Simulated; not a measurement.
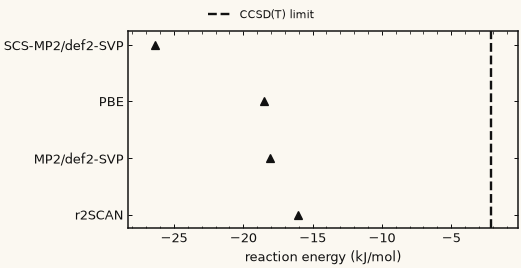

Electronic reaction energy of TiH₃O₃Br ([OH][Ti]([OH])([OH])[Br]) + HF (F) → TiH₃O₃F ([OH][Ti]([OH])([OH])[F]) + HBr (Br) (SMILES in brackets) at several levels (functionals in def2-TZVPP unless a basis is named), isolated molecules at PBE0-D4 triple-zeta geometries, minima by their frequencies, no zero-point or thermal terms. The line is frozen-core CCSD(T) at the basis limit (MP2 extrapolated from triple and quadruple zeta, plus CCSD(T) less MP2 in a smaller set). The distance of SCS-MP2/def2-SVP and MP2/def2-SVP to the limit includes basis error. The limit lies 6.3 kJ/mol from CCSD(T)/def2-TZVPP, so the line itself is uncertain by a part of that.

What do zero-point energy and temperature add?

Answer. Zero-point change −5.7 kJ/mol; at 298.15 K and 1 bar the CCSD(T) limit plus thermal terms gives an enthalpy of reaction of −9.1 and a free energy of −9.7 kJ/mol (harmonic PBE0-D4 modes, ideal gas).

What range do the values span, the line included?

Answer. From −26.4 kJ/mol (SCS-MP2/def2-SVP) to −2.1 kJ/mol (CCSD(T) limit).

Note: no scalar relativity up to krypton; outer-core shells are correlated without core-valence functions, which makes the correlated values less sure.
